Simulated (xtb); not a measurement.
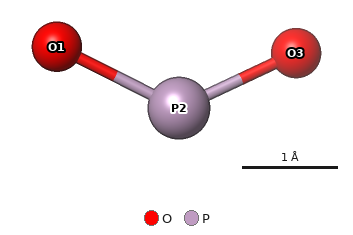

Fig. 1: The starting structure (ball-and-stick view, seen at a tilt; atoms are numbered from 1 in the order of the input).

**PO2: geometry relaxation (part 1 of 2)**

The run: geometry relaxation of PO2 (phosphorus dioxide), multiplicity 2. Method and program: GFN2-xTB (xtb 6.7.1 later snapshot).

### Input file (mol.coord)
```
$coord
      0.632982662705      2.260603773845      0.480935298717  o
     -0.604863537970      0.054764263092     -0.534981465882  p
      0.061075948348     -2.483837120947     -0.211724915003  o
$end
```

Hardware: 1 thread of Arm Neoverse V1, 24 GiB of memory available, shared host.

Command:
```bash
xtb mol.coord -u 1 --gfn2 -o lax --parallel 1 > xtb.out 2> xtb.err
```

### Output
```
* xtb version 6.7.1
   ID    Z sym.   atoms
    1    8 o      1, 3
    2   15 p      2

           -------------------------------------------------
          |                Calculation Setup                |
           -------------------------------------------------

          program call               : xtb mol.coord -u 1 --gfn2 -o lax --parallel 1
          coordinate file            : mol.coord
          omp threads                :                     1

           -------------------------------------------------
          |                 G F N 2 - x T B                 |
           -------------------------------------------------

      * Hamiltonian:
        H0-scaling (s, p, d)           1.850000    2.230000    2.230000
        zeta-weighting                 0.500000
      * Dispersion:
        s8                             2.700000
        a1                             0.520000
        a2                             5.000000
        s9                             5.000000
      * Repulsion:
        kExp                           1.500000    1.000000
        rExp                           1.000000
      * Coulomb:
        alpha                          2.000000
        third order                    shell-resolved
        anisotropic                    true
        a3                             3.000000
        a5                             4.000000
        cn-shift                       1.200000
        cn-exp                         4.000000
        max-rad                        5.000000

          ...................................................
          :                      SETUP                      :
          :.................................................:
          :  # basis functions                  18          :
          :  # atomic orbitals                  17          :
          :  # shells                            7          :
          :  # electrons                        17          :
          :  max. iterations                   250          :
          :  Hamiltonian                  GFN2-xTB          :
          :  restarted?                      false          :
          :  GBSA solvation                  false          :
          :  PC potential                    false          :
          :  electronic temp.          300.0000000     K    :
          :  accuracy                    1.0000000          :
          :  -> integral cutoff          0.2500000E+02      :
          :  -> integral neglect         0.1000000E-07      :
          :  -> SCF convergence          0.1000000E-05 Eh   :
          :  -> wf. convergence          0.1000000E-03 e    :
          :  Broyden damping             0.4000000          :
          :  net charge                          0          :
          :  unpaired electrons                  1          :
          ...................................................

 iter      E             dE          RMSdq      gap      omega  full diag
   1    -10.6160185 -0.106160E+02  0.165E+01    4.19       0.0  T
   2    -10.7059070 -0.898885E-01  0.712E+00    3.59       1.0  T
   3    -10.7122335 -0.632657E-02  0.279E+00    3.21       1.0  T
   4    -10.7134406 -0.120708E-02  0.224E+00    3.32       1.0  T
   5    -10.7128378  0.602799E-03  0.130E+00    3.17       1.0  T
   6    -10.7143993 -0.156151E-02  0.250E-01    3.27       1.0  T
   7    -10.7143436  0.556843E-04  0.289E-01    3.30       1.0  T
   8    -10.7144287 -0.850758E-04  0.228E-02    3.27       2.5  T
   9    -10.7144288 -0.123257E-06  0.143E-02    3.28       4.0  T
  10    -10.7144290 -0.191189E-06  0.209E-03    3.28      27.7  T
  11    -10.7144290 -0.404099E-08  0.987E-04    3.28      58.5  T
  12    -10.7144290 -0.879870E-09  0.161E-04    3.28     358.4  T

   *** convergence criteria satisfied after 12 iterations ***

         #    Occupation            Energy/Eh            Energy/eV
      -------------------------------------------------------------
         1        2.0000           -0.7576637             -20.6171
       ...           ...                  ...                  ...
         3        2.0000           -0.6212500             -16.9051
         4        2.0000           -0.5683278             -15.4650
         5        2.0000           -0.5653164             -15.3830
         6        2.0000           -0.5560914             -15.1320
         7        2.0000           -0.5009450             -13.6314
         8        2.0000           -0.4868602             -13.2481
         9        1.0000           -0.4063565             -11.0575 (HOMO)
        10                         -0.2859627              -7.7814 (LUMO)
        11                         -0.1156981              -3.1483
        12                          0.0104908               0.2855
        13                          0.0597069               1.6247
        14                          0.1290127               3.5106
       ...                                ...                  ...
        17                          1.1969395              32.5704
      -------------------------------------------------------------
                  HL-Gap            0.1203938 Eh            3.2761 eV
             Fermi-level           -0.3963840 Eh          -10.7862 eV

 SCC (total)                   0 d,  0 h,  0 min,  0.002 sec
 SCC setup                      ...        0 min,  0.000 sec (  2.371%)
 Dispersion                     ...        0 min,  0.000 sec (  0.769%)
 classical contributions        ...        0 min,  0.000 sec (  0.230%)
 integral evaluation            ...        0 min,  0.000 sec ( 12.594%)
 iterations                     ...        0 min,  0.001 sec ( 63.145%)
 molecular gradient             ...        0 min,  0.000 sec ( 17.622%)
 printout                       ...        0 min,  0.000 sec (  2.747%)

         :::::::::::::::::::::::::::::::::::::::::::::::::::::
         ::                     SUMMARY                     ::
         :::::::::::::::::::::::::::::::::::::::::::::::::::::
         :: total energy             -10.629733707794 Eh    ::
         :: gradient norm              0.131062586278 Eh/a0 ::
         :: HOMO-LUMO gap              3.276082819214 eV    ::
         ::.................................................::
         :: SCC energy               -10.714429029871 Eh    ::
         :: -> isotropic ES            0.031643712484 Eh    ::
         :: -> anisotropic ES          0.014987011276 Eh    ::
         :: -> anisotropic XC          0.000615140027 Eh    ::
         :: -> dispersion             -0.001172055053 Eh    ::
         :: repulsion energy           0.084695322077 Eh    ::
         :: add. restraining           0.000000000000 Eh    ::
         :: total charge              -0.000000000000 e     ::
         :::::::::::::::::::::::::::::::::::::::::::::::::::::

      -----------------------------------------------------------
     |                   =====================                   |
     |                        A N C O P T                        |
     |                   =====================                   |
     |               Approximate Normal Coordinate               |
     |                Rational Function Optimizer                |
      -----------------------------------------------------------

          ...................................................
          :                      SETUP                      :
          :.................................................:
          :   optimization level               lax          :
          :   max. optcycles                   200          :
          :   ANC micro-cycles                  20          :
          :   degrees of freedom                 3          :
          :.................................................:
          :   RF solver                   davidson          :
          :   write xtbopt.log                true          :
          :   linear?                        false          :
          :   energy convergence         0.2000000E-04 Eh   :
          :   grad. convergence          0.2500000E-02 Eh/α :
          :   maximum RF displ.          1.0000000          :
          :   Hlow (freq-cutoff)         0.1000000E-01      :
          :   Hmax (freq-cutoff)         5.0000000          :
          :   S6 in model hess.         20.0000000          :
          ...................................................

generating ANC from exact Hessian ...
Using Lindh-Hessian (1995)
 Shifting diagonal of input Hessian by    0.0000000000000000
 Lowest  eigenvalues of input Hessian
    0.000000    0.000000    0.000000    0.000000    0.000000    0.000000
    0.770813    2.172245    3.561273
 Highest eigenvalues
    0.000000    0.000000    0.000000    0.770813    2.172245    3.561273

........................................................................
.............................. CYCLE    1 ..............................
........................................................................

 iter      E             dE          RMSdq      gap      omega  full diag
   1    -10.7144290 -0.107144E+02  0.341E-05    3.28       0.0  T
   2    -10.7144290 -0.118483E-11  0.130E-05    3.28    4439.4  T
   3    -10.7144290  0.000000E+00  0.914E-06    3.28    6317.2  T
     SCC iter.                  ...        0 min,  0.000 sec
     gradient                   ...        0 min,  0.000 sec
 * total energy  :   -10.6297337 Eh     change       -0.2486722E-10 Eh
   gradient norm :     0.1310631 Eh/α   predicted     0.0000000E+00 (-100.00%)
   displ. norm   :     0.0565101 α      lambda       -0.6932471E-02
   maximum displ.:     0.0458290 α      in ANC's #2, #1, #3, ...

........................................................................
.............................. CYCLE    2 ..............................
........................................................................

 iter      E             dE          RMSdq      gap      omega  full diag
   1    -10.7038878 -0.107039E+02  0.354E-01    3.21       0.0  T
   2    -10.7039804 -0.926248E-04  0.244E-01    3.21       1.0  T
   3    -10.7040216 -0.411420E-04  0.114E-01    3.21       1.0  T
   4    -10.7040267 -0.508299E-05  0.783E-02    3.21       1.0  T
   5    -10.7040276 -0.964952E-06  0.384E-02    3.21       1.5  T
   6    -10.7040278 -0.217635E-06  0.717E-03    3.21       8.1  T
   7    -10.7040279 -0.263501E-07  0.693E-04    3.21      83.3  T
   8    -10.7040279 -0.325535E-10  0.312E-04    3.21     184.9  T
     SCC iter.                  ...        0 min,  0.001 sec
     gradient                   ...        0 min,  0.000 sec
 * total energy  :   -10.6345706 Eh     change       -0.4836886E-02 Eh
   gradient norm :     0.0567785 Eh/α   predicted    -0.3477306E-02 ( -28.11%)
   displ. norm   :     0.0404202 α      lambda       -0.2238232E-02
   maximum displ.:     0.0364096 α      in ANC's #2, #3, #1, ...

........................................................................
.............................. CYCLE    3 ..............................
........................................................................

 iter      E             dE          RMSdq      gap      omega  full diag
   1    -10.6963990 -0.106964E+02  0.239E-01    3.18       0.0  T
   2    -10.6964437 -0.447550E-04  0.186E-01    3.19       1.0  T
   3    -10.6964698 -0.260845E-04  0.106E-01    3.19       1.0  T
   4    -10.6964720 -0.216046E-05  0.791E-02    3.19       1.0  T
   5    -10.6964729 -0.897035E-06  0.296E-02    3.19       2.0  T
   6    -10.6964729 -0.195276E-07  0.722E-03    3.19       8.0  T
   7    -10.6964729 -0.125170E-07  0.496E-04    3.19     116.3  T
   8    -10.6964729 -0.215881E-10  0.827E-05    3.19     698.4  T
     SCC iter.                  ...        0 min,  0.001 sec
     gradient                   ...        0 min,  0.000 sec
 * total energy  :   -10.6359177 Eh     change       -0.1347065E-02 Eh
   gradient norm :     0.0149132 Eh/α   predicted    -0.1120944E-02 ( -16.79%)
   displ. norm   :     0.0174373 α      lambda       -0.2523492E-03
   maximum displ.:     0.0124746 α      in ANC's #2, #1, #3, ...

........................................................................
.............................. CYCLE    4 ..............................
........................................................................

 iter      E             dE          RMSdq      gap      omega  full diag
   1    -10.6945707 -0.106946E+02  0.141E-01    3.19       0.0  T
   2    -10.6945760 -0.531605E-05  0.104E-01    3.19       1.0  T
   3    -10.6945776 -0.163336E-05  0.672E-02    3.19       1.0  T
   4    -10.6945796 -0.192379E-05  0.307E-02    3.19       1.9  T
   5    -10.6945796 -0.417097E-07  0.921E-03    3.19       6.3  T
   6    -10.6945796 -0.267082E-08  0.381E-03    3.19      15.2  T
   7    -10.6945796 -0.170605E-09  0.170E-04    3.19     338.8  T
   8    -10.6945796 -0.392930E-11  0.491E-05    3.19    1176.8  T
     SCC iter.                  ...        0 min,  0.001 sec
     gradient                   ...        0 min,  0.000 sec
 * total energy  :   -10.6360928 Eh     change       -0.1751494E-03 Eh
   gradient norm :     0.0074006 Eh/α   predicted    -0.1262139E-03 ( -27.94%)
   displ. norm   :     0.0207009 α      lambda       -0.1483838E-03
   maximum displ.:     0.0185483 α      in ANC's #1, #2, #3, ...

........................................................................
.............................. CYCLE    5 ..............................
........................................................................

 iter      E             dE          RMSdq      gap      omega  full diag
   1    -10.6939496 -0.106939E+02  0.188E-01    3.21       0.0  T
   2    -10.6939521 -0.250653E-05  0.125E-01    3.21       1.0  T
   3    -10.6939478  0.430633E-05  0.654E-02    3.21       1.0  T
   4    -10.6939536 -0.581162E-05  0.197E-02    3.21       2.9  T
   5    -10.6939537 -0.408952E-07  0.702E-03    3.21       8.2  T
   6    -10.6939537 -0.249015E-08  0.316E-03    3.21      18.3  T
   7    -10.6939537 -0.171937E-09  0.125E-04    3.21     462.3  T
   8    -10.6939537 -0.204281E-11  0.490E-05    3.21    1179.4  T
     SCC iter.                  ...        0 min,  0.001 sec
     gradient                   ...        0 min,  0.000 sec
 * total energy  :   -10.6361975 Eh     change       -0.1046642E-03 Eh
   gradient norm :     0.0071479 Eh/α   predicted    -0.7422263E-04 ( -29.08%)
   displ. norm   :     0.0211750 α      lambda       -0.9590230E-04
   maximum displ.:     0.0207894 α      in ANC's #1, #2, #3, ...
```

The xtb run behind this (3 atoms in its input) took 0.03 s of wall time on one thread of Arm Neoverse V1. The machine was shared, so the time is rough.
